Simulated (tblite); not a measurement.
**C₂H₉N₃Si₂: geometry relaxation (part 1 of 2)**

System: C₂H₉N₃Si₂.
Method: GFN2-xTB geometry optimisation, gas phase (tblite 0.8.0).

It belongs to a series of runs on one base structure; here: constitutional isomer.

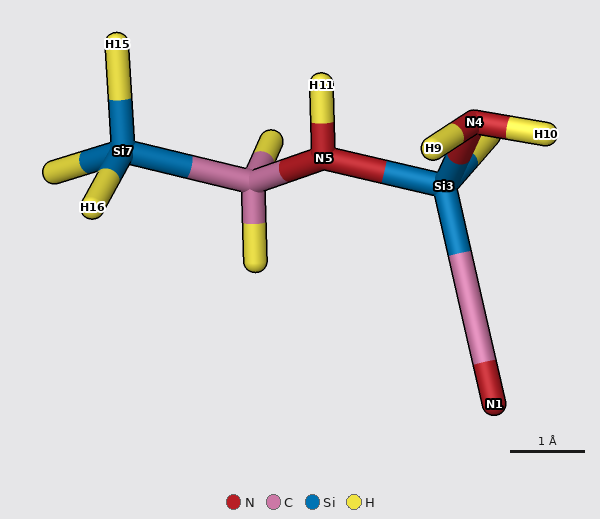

*The starting structure (stick view, seen at a tilt; atoms are numbered from 1 in the order of the input).*

The input
```
{"job": {"kind": "relax", "xc": "GFN2-xTB", "basis": "xTB"}, "charge": 0, "multiplicity": 1}
N     -2.542600     1.226300    -2.415700
C     -2.146300     0.546500    -1.581200
Si    -1.504400    -0.570200    -0.190700
N     -2.387500    -0.460400     1.247500
N     -0.028900    -0.114100     0.495800
C      1.259900    -0.147900    -0.209500
Si     2.634500     0.614000     0.831500
H     -1.422000    -1.988200    -0.553500
H     -2.293300     0.484300     1.595700
H     -3.379200    -0.600400     1.060600
H      0.032700    -0.647400     1.353900
H      1.203100     0.411400    -1.145000
H      1.529700    -1.180100    -0.441100
H      3.936200     0.504700     0.116900
H      2.743500    -0.114800     2.126300
H      2.357200     2.045200     1.133200
```

The first line tells a small driver script what to run in tblite; the rest is the geometry in Å.

Launched with:
```bash
OMP_NUM_THREADS=1 python <driver script> task.json out
```

Output
```
step      E/eV     max force
  0    -572.91558    1.823
  1    -573.01204    0.928
  2    -573.06319    0.623
  3    -573.11132    2.789
  4    -573.16102    1.899
  5    -573.19757    0.732
  6    -573.23231    0.451
  7    -573.25961    0.697
  8    -573.27441    0.454
  9    -573.28552    0.231
 10    -573.29412    0.264
 11    -573.30207    0.334
 12    -573.30911    0.245
 13    -573.31510    0.178
 14    -573.32008    0.193
 15    -573.32538    0.248
 16    -573.33091    0.223
 17    -573.33520    0.137
 18    -573.33744    0.098
 19    -573.33855    0.099
 20    -573.33975    0.106
 21    -573.34183    0.146
 22    -573.34475    0.203
 23    -573.34777    0.240
 24    -573.35004    0.163
 25    -573.35184    0.134
 26    -573.35440    0.178
 27    -573.35795    0.211
 28    -573.36118    0.196
 29    -573.36315    0.107
 30    -573.36430    0.095
 31    -573.36543    0.135
 32    -573.36703    0.145
 33    -573.36864    0.254
 34    -573.36998    0.111
 35    -573.37119    0.107
 36    -573.37331    0.123
 37    -573.37536    0.147
 38    -573.37687    0.093
 39    -573.37779    0.079
 40    -573.37862    0.074
 41    -573.37948    0.185
 42    -573.38025    0.114
 43    -573.38081    0.068
 44    -573.38130    0.071
 45    -573.38187    0.119
 46    -573.38261    0.150
 47    -573.38333    0.135
 48    -573.38393    0.084
 49    -573.38448    0.066
 50    -573.38508    0.090
 51    -573.38564    0.119
 52    -573.38609    0.109
 53    -573.38650    0.070
 54    -573.38705    0.102
 55    -573.38776    0.124
 56    -573.38846    0.096
 57    -573.38896    0.087
 58    -573.38939    0.061
 59    -573.38995    0.101
 60    -573.39065    0.118
 61    -573.39121    0.084
 62    -573.39148    0.053
 63    -573.39160    0.043
 64    -573.39174    0.044
 65    -573.39192    0.051
 66    -573.39210    0.059
 67    -573.39225    0.049
 68    -573.39240    0.036
 69    -573.39262    0.065
 70    -573.39295    0.077
 71    -573.39326    0.053
 72    -573.39344    0.031
 73    -573.39356    0.027
 74    -573.39375    0.059
 75    -573.39408    0.095
 76    -573.39457    0.101
 77    -573.39501    0.066
 78    -573.39525    0.032
 79    -573.39539    0.031
 80    -573.39557    0.051
 81    -573.39590    0.070
 82    -573.39626    0.063
 83    -573.39651    0.037
 84    -573.39666    0.037
 85    -573.39683    0.048
 86    -573.39710    0.052
 87    -573.39745    0.049
 88    -573.39778    0.040
 89    -573.39802    0.033
 90    -573.39825    0.050
 91    -573.39855    0.059
 92    -573.39888    0.063
 93    -573.39915    0.035
 94    -573.39933    0.039
 95    -573.39947    0.045
 96    -573.39960    0.041
 97    -573.39971    0.022
 98    -573.39977    0.026
 99    -573.39981    0.032
100    -573.39988    0.041
101    -573.40001    0.045
102    -573.40018    0.045
103    -573.40031    0.026
104    -573.40036    0.015
105    -573.40037    0.009
```

Trajectory as extended XYZ (Å, eV, eV/Å), 14 of the 106 frames kept, from step=0 to step=105
```
16
Properties=species:S:1:pos:R:3:forces:R:3 step=0 energy=-572.91558
N    -2.5426    1.2263   -2.4157    0.0380  -0.1540   0.1980
C    -2.1463    0.5465   -1.5812    0.3450  -0.1580   0.0760
Si   -1.5044   -0.5702   -0.1907    0.1220  -0.6230  -1.5120
N    -2.3875   -0.4604    1.2475   -1.7390   0.4170   0.3540
N    -0.0289   -0.1141    0.4958    1.5500   0.3720  -0.2390
C     1.2599   -0.1479   -0.2095   -0.2130   0.0540   0.2630
Si    2.6345    0.6140    0.8315    0.6740   0.4860   0.6730
H    -1.4220   -1.9882   -0.5535   -0.3980   0.0280  -0.3940
H    -2.2933    0.4843    1.5957   -0.1110  -0.0330   0.4880
H    -3.3792   -0.6004    1.0606    0.1740  -0.1040   0.4960
H     0.0327   -0.6474    1.3539    0.3530   0.2990   0.2200
H     1.2031    0.4114   -1.1450   -0.3470  -0.1750  -0.0120
H     1.5297   -1.1801   -0.4411   -0.0260  -0.1230  -0.2820
H     3.9362    0.5047    0.1169   -0.3960   0.0050   0.1480
H     2.7435   -0.1148    2.1263   -0.0590   0.1490  -0.3460
H     2.3572    2.0452    1.1332    0.0340  -0.4380  -0.1300
16
Properties=species:S:1:pos:R:3:forces:R:3 step=8 energy=-573.27441
N    -2.5304    1.1909   -2.3679    0.2690  -0.2710   0.2460
C    -2.0336    0.5061   -1.5900   -0.0740   0.2350  -0.2190
Si   -1.4689   -0.6182   -0.1933   -0.1140  -0.0800  -0.0430
N    -2.5018   -0.3799    1.1601   -0.0120  -0.0850   0.1980
N     0.0341   -0.1177    0.4798   -0.0810  -0.1870   0.0480
C     1.3043   -0.1526   -0.2191   -0.0740   0.0220  -0.0290
Si    2.6674    0.6321    0.8550    0.1260   0.1000   0.0610
H    -1.5425   -2.0078   -0.6849   -0.1120   0.1830   0.0240
H    -2.3589    0.4541    1.7056   -0.0210   0.0120   0.0300
H    -3.4762   -0.6193    1.1498   -0.0260  -0.0430  -0.1450
H     0.1433   -0.5193    1.4009    0.0200   0.1370   0.1440
H     1.1630    0.3901   -1.1505    0.0830   0.0910  -0.1490
H     1.5699   -1.1804   -0.4983    0.0780  -0.0390  -0.0270
H     3.9339    0.5062    0.1189   -0.0780   0.0300   0.0960
H     2.7412   -0.1190    2.1291   -0.0200   0.1170  -0.2020
H     2.3477    2.0437    1.1296    0.0340  -0.2220  -0.0320
16
Properties=species:S:1:pos:R:3:forces:R:3 step=16 energy=-573.33091
N    -2.4467    1.1669   -2.3809    0.1820  -0.0800   0.1020
C    -1.9767    0.5162   -1.5607   -0.0720   0.0930  -0.0460
Si   -1.4833   -0.6250   -0.1488   -0.0700  -0.0840  -0.0890
N    -2.5212   -0.4250    1.2179    0.0350   0.0030  -0.0710
N     0.0478   -0.1807    0.4765   -0.1190   0.0800   0.0640
C     1.3076   -0.1587   -0.2372   -0.0660  -0.0320  -0.0180
Si    2.6677    0.6329    0.8227    0.1390   0.0980   0.1410
H    -1.6551   -1.9768   -0.7108   -0.0240   0.0810   0.1020
H    -2.4127    0.4314    1.7411   -0.0580  -0.0660   0.0120
H    -3.5005   -0.6294    1.1020    0.0540   0.0030   0.0050
H     0.1663   -0.4119    1.4516    0.0450  -0.0050   0.0170
H     1.1634    0.3961   -1.1630   -0.0580   0.0490  -0.0930
H     1.6097   -1.1693   -0.5328    0.0280  -0.1350  -0.0510
H     3.9501    0.5210    0.1320    0.0120   0.0160  -0.0450
H     2.7339   -0.1041    2.0904   -0.0090  -0.0360   0.0100
H     2.3421    2.0253    1.1249   -0.0200   0.0150  -0.0400
16
Properties=species:S:1:pos:R:3:forces:R:3 step=24 energy=-573.35004
N    -2.3013    1.1883   -2.4011    0.0270   0.0300   0.0170
C    -1.9426    0.5304   -1.5340    0.1030   0.0370  -0.1210
Si   -1.4868   -0.6247   -0.1298   -0.0190  -0.0440  -0.0040
N    -2.5393   -0.4422    1.2167   -0.0100  -0.0450   0.0820
N     0.0448   -0.1686    0.4864   -0.0130   0.0470   0.0230
C     1.2969   -0.1547   -0.2482   -0.0120  -0.0410   0.0060
Si    2.6709    0.6350    0.8133   -0.0060   0.0380  -0.0320
H    -1.7221   -1.9737   -0.6572    0.0650  -0.0200  -0.0120
H    -2.4491    0.3863    1.7814   -0.0690   0.0060   0.0250
H    -3.5081   -0.6697    1.0755   -0.0300   0.0370   0.0630
H     0.1869   -0.3796    1.4640   -0.0270  -0.0280  -0.0310
H     1.1388    0.3925   -1.1808   -0.0120   0.0140   0.0450
H     1.5892   -1.1720   -0.5420    0.0160  -0.0420  -0.0150
H     3.9514    0.5493    0.1133   -0.0040  -0.0200  -0.0180
H     2.7333   -0.1163    2.0767    0.0030   0.0260  -0.0470
H     2.3295    2.0288    1.0909   -0.0130   0.0050   0.0200
16
Properties=species:S:1:pos:R:3:forces:R:3 step=32 energy=-573.36703
N    -2.1279    1.2376   -2.4107    0.0510  -0.0150  -0.0100
C    -1.8439    0.5368   -1.5496   -0.0460   0.0870  -0.0430
Si   -1.5060   -0.6161   -0.1121    0.0760  -0.1090   0.0570
N    -2.5658   -0.4650    1.2336   -0.0540   0.0210   0.0320
N     0.0261   -0.1498    0.4995    0.0590   0.0070   0.0400
C     1.2709   -0.1559   -0.2519    0.0070  -0.0110   0.0040
Si    2.6610    0.6468    0.7806   -0.0440   0.0140  -0.0390
H    -1.7192   -1.9802   -0.6081    0.0190  -0.0050  -0.0660
H    -2.5018    0.3446    1.8280    0.0350   0.0460   0.0000
H    -3.5326   -0.7027    1.0948   -0.0270  -0.0180  -0.0030
H     0.1825   -0.3898    1.4680   -0.0230  -0.0100  -0.0050
H     1.1113    0.3899   -1.1854   -0.0540  -0.0250   0.0360
H     1.5499   -1.1804   -0.5399    0.0070   0.0280  -0.0030
H     3.9388    0.5649    0.0742   -0.0260  -0.0100  -0.0320
H     2.7409   -0.1083    2.0369    0.0170   0.0050   0.0240
H     2.3083    2.0364    1.0668    0.0020  -0.0040   0.0070
16
Properties=species:S:1:pos:R:3:forces:R:3 step=40 energy=-573.37862
N    -1.9494    1.2554   -2.4172   -0.0100   0.0090   0.0100
C    -1.7858    0.5552   -1.5251    0.0190   0.0160  -0.0470
Si   -1.5157   -0.6243   -0.0902    0.0520  -0.0520   0.0020
N    -2.5922   -0.4680    1.2406    0.0010  -0.0200   0.0110
N     0.0120   -0.1628    0.5366    0.0330  -0.0400   0.0010
C     1.2389   -0.1595   -0.2443    0.0060   0.0060   0.0270
Si    2.6430    0.6609    0.7492   -0.0100   0.0130   0.0020
H    -1.6854   -1.9778   -0.6355   -0.0450   0.0300   0.0050
H    -2.5203    0.3400    1.8375   -0.0190  -0.0010  -0.0250
H    -3.5558   -0.7246    1.1135    0.0040   0.0230  -0.0030
H     0.1758   -0.4141    1.5009    0.0290  -0.0110  -0.0310
H     1.0415    0.3774   -1.1758   -0.0180  -0.0080   0.0500
H     1.5316   -1.1789   -0.5391   -0.0450   0.0210   0.0290
H     3.8999    0.5665    0.0079   -0.0190   0.0210  -0.0250
H     2.7635   -0.0823    2.0096    0.0140  -0.0140   0.0210
H     2.2907    2.0458    1.0563    0.0080   0.0060  -0.0270
16
Properties=species:S:1:pos:R:3:forces:R:3 step=48 energy=-573.38393
N    -1.8590    1.2707   -2.4090   -0.0190   0.0290  -0.0340
C    -1.7336    0.5580   -1.5211    0.0250  -0.0250   0.0760
Si   -1.5138   -0.6309   -0.0803    0.0010  -0.0140  -0.0080
N    -2.5991   -0.4816    1.2456   -0.0030   0.0320  -0.0320
N     0.0085   -0.1864    0.5687   -0.0110   0.0010   0.0060
C     1.2235   -0.1626   -0.2273   -0.0100  -0.0070   0.0370
Si    2.6369    0.6722    0.7402   -0.0130  -0.0040  -0.0320
H    -1.7104   -1.9692   -0.6491   -0.0200  -0.0110   0.0110
H    -2.5339    0.3423    1.8220   -0.0320  -0.0120   0.0040
H    -3.5635   -0.7283    1.1025    0.0090   0.0160   0.0030
H     0.1858   -0.4508    1.5267   -0.0150  -0.0260  -0.0310
H     0.9998    0.3788   -1.1504    0.0290  -0.0390   0.0330
H     1.5107   -1.1817   -0.5259    0.0320   0.0380  -0.0230
H     3.8651    0.5869   -0.0490    0.0060   0.0090   0.0080
H     2.7892   -0.0703    2.0003    0.0180   0.0320  -0.0230
H     2.2861    2.0619    1.0308    0.0030  -0.0200   0.0050
```

Run time: the GFN2-xTB geometry optimisation behind this (16 atoms in its input) needed 1.3 s (wall time) on one thread of Arm Neoverse N1, with a peak memory of 0.18 GiB. The host was shared with other jobs, which can slow a run.
